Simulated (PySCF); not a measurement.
## Electronic structure of C4H10FNSi in real space

The calculation's input:

```
{"job": {"kind": "nmr", "xc": "PBE0", "basis": "pcSseg-1"}, "charge": 0, "multiplicity": 1}
N      2.517697     0.380876     0.206995
C      1.442697    -0.534034    -0.117402
C      0.137823     0.139880    -0.545605
F      0.408885     0.848934    -1.725408
C     -1.041917    -0.827929    -0.745284
C     -1.909644    -0.434692     0.467836
Si    -0.854024     1.126120     0.793466
H      2.711434     0.970546    -0.596375
H      2.243291     0.988372     0.972940
H      1.238998    -1.154362     0.759518
H      1.793276    -1.181526    -0.928539
H     -1.542675    -0.600248    -1.685107
H     -0.743109    -1.875956    -0.760136
H     -2.959916    -0.298728     0.222658
H     -1.856997    -1.179480     1.260072
H     -0.213167     1.247740     2.102924
H     -1.379653     2.396516     0.307537
```

Command:

```sh
OMP_NUM_THREADS=1 python probes_run.py task.json out
```

Geometry: GFN2-xTB.

These are results of PBE0/pcSseg-1, SCF density, gas phase, non-relativistic in PySCF, not measurements.

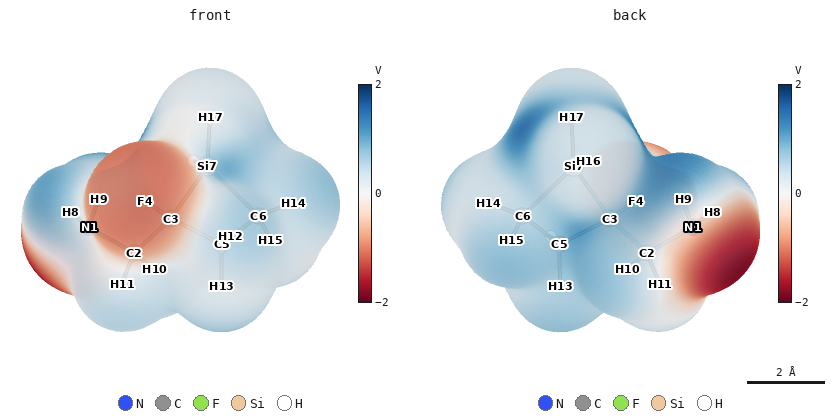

Figure 1. The molecular electrostatic potential painted on the density surface at 0.002 e/bohr³, seen from the front and from behind; red is negative and blue positive.

### Where is the surface potential most negative and most positive?

The most negative region (about −1.9 V) lies over N1, the most positive (about +1.4 V) over Si7 and H9. N1 is a likely acceptor of a hydrogen bond.

### How polar is the molecule by this calculation?

Its dipole moment is 2.02 D.

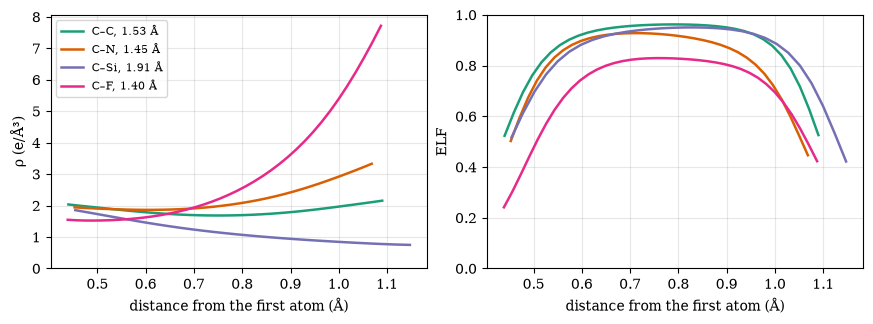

Figure 2. Total electron density and ELF along straight lines between neighbouring atoms. The curves leave out the atomic cores.

### What kind of bonding do the profiles show?

C–C (1.53 Å): the density is about 1.7 e/Å³ at the midpoint; the ELF peaks at about 0.95 between the atoms: a shared electron pair.
C–N (1.45 Å): the density is about 1.9 e/Å³ at the midpoint; the ELF peaks at about 0.95 between the atoms: a shared electron pair.
C–Si (1.91 Å): ρ at the midpoint is about 0.89 e/Å³; the ELF peaks at about 0.95 between the atoms: localised, covalent bonding.
C–F (1.40 Å): ρ is about 1.9 e/Å³ halfway, with its minimum of 1.5 e/Å³ about 0.5 Å from C; the ELF peaks at about 0.85 between the atoms (a polar covalent bond).

Run time: the PBE0/pcSseg-1 NMR shielding run behind this (17 atoms in its input) needed 87 s on one thread of Intel Xeon at 2.5 GHz, with a peak memory of 0.8 GiB. The host was shared with other jobs.
